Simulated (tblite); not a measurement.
# Frequency calculation, with input and output: C4H12N4Si

C4H12N4Si, computed with GFN2-xTB harmonic vibrations, gas phase (tblite 0.8.0).

It belongs to a series of runs on one base structure; here: H on C replaced by CH2CN.

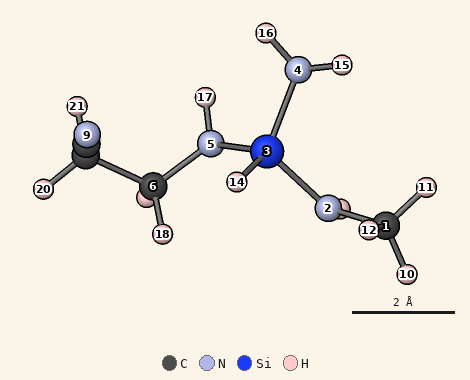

Fig. 1: The input geometry (ball-and-stick view, seen at a tilt; atoms are numbered from 1 in the order of the input). Bond lengths as drawn: C–C 1.44 to 1.55 Å, C–H 1.09 to 1.10 Å, C–N 1.14 to 1.44 Å, H–N 1.01 Å, H–Si 1.47 Å and N–Si 1.72 to 1.73 Å.

The input
```
{"job": {"kind": "ir", "xc": "GFN2-xTB", "basis": "xTB"}, "charge": 0, "multiplicity": 1}
C     -3.148144    -0.591352    -0.671579
N     -1.945209    -0.666476     0.118849
Si    -0.617477     0.403642    -0.114099
N     -1.009769     2.052504     0.250646
N      0.555841     0.000206     1.079793
C      1.568338    -0.990771     0.911165
C      2.948605    -0.410986     0.514923
C      2.905281     0.252093    -0.758847
N      2.870421     0.786627    -1.769190
H     -3.681919    -1.543098    -0.641652
H     -3.830982     0.198038    -0.332841
H     -2.873656    -0.379814    -1.702767
H     -2.136817    -0.965911     1.062788
H     -0.160918     0.148140    -1.483749
H     -1.868297     2.406679    -0.138656
H     -0.289797     2.749081     0.143542
H      0.806512     0.709456     1.749360
H      1.232698    -1.686370     0.141652
H      1.710298    -1.552541     1.845540
H      3.686792    -1.216071     0.466115
H      3.269279     0.313866     1.269579
```

The first line tells a small driver script what to run in tblite; the rest is the geometry in Å.

Run as:
```bash
OMP_NUM_THREADS=1 python <driver script> task.json out
```

What the program printed
```
mode    cm-1     km/mol
  1     -15.6      0.53
  2      48.5      6.10
  3      54.8      4.91
  4      82.5      2.99
  5     129.1      0.07
  6     151.9      3.66
  7     166.8      4.30
  8     191.6      0.43
  9     231.5     10.54
 10     255.0     14.99
 11     287.6     20.71
 12     342.3      6.64
 13     381.9     10.66
 14     385.9      6.50
 15     418.5     80.61
 16     501.7    107.76
 17     558.1      5.72
 18     586.8    234.66
 19     684.3    124.46
 20     720.9     68.78
 21     757.2     86.48
 22     782.9      4.38
 23     854.5    157.69
 24     862.2     17.83
 25     889.4    204.21
 26     920.5     56.99
 27    1014.0     33.51
 28    1040.8     13.19
 29    1063.8     35.85
 30    1108.2     16.03
 31    1113.4      3.88
 32    1159.9    186.72
 33    1168.0     58.13
 34    1212.2     24.91
 35    1290.1     12.72
 36    1332.1      4.74
 37    1360.7     92.72
 38    1383.9    117.30
 39    1421.0      4.12
 40    1421.4      2.64
 41    1477.5      0.23
 42    1495.0      2.64
 43    1507.9      2.75
 44    1536.0     47.20
 45    2218.1    262.82
 46    2409.6    197.32
 47    2868.9     88.19
 48    2882.4     89.49
 49    2949.6     12.56
 50    2963.0     17.82
 51    2970.8     62.59
 52    3000.9     36.80
 53    3024.0     35.34
 54    3449.4      5.34
 55    3471.3      7.96
 56    3477.3      0.34
 57    3510.5      3.53
```

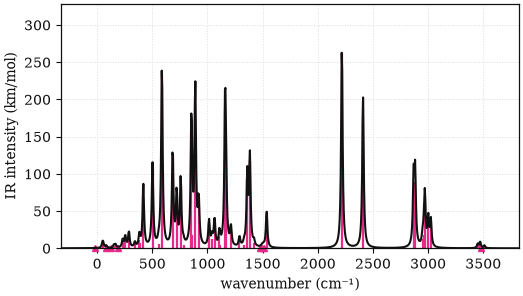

Fig. 2: Harmonic infrared spectrum, unscaled: sticks (degenerate modes added up, dark ones marked on the axis) with a Lorentzian envelope of 16 cm⁻¹ full width, scaled to the tallest stick; imaginary modes are drawn at negative wavenumbers. 57 modes from 16i to 3510 cm⁻¹, 1 imaginary beyond 8i (16i cm⁻¹): not a clean minimum; so soft a mode can be a shallow saddle, an incomplete relaxation or noise of the force constants. The strongest line is at 2218 cm⁻¹ (263 km/mol).

Summary

| quantity | value |
| --- | --- |
| outcome | converged |
| total energy | −764.9841 eV |
| zero-point energy | 105.1420 kcal/mol |
| hardware | 1 CPU thread, shared host |
| wall time | 1.6 s |
| peak memory | 0.18 GiB |

Hardware: one thread of Arm Neoverse N1. The machine was shared with other jobs.
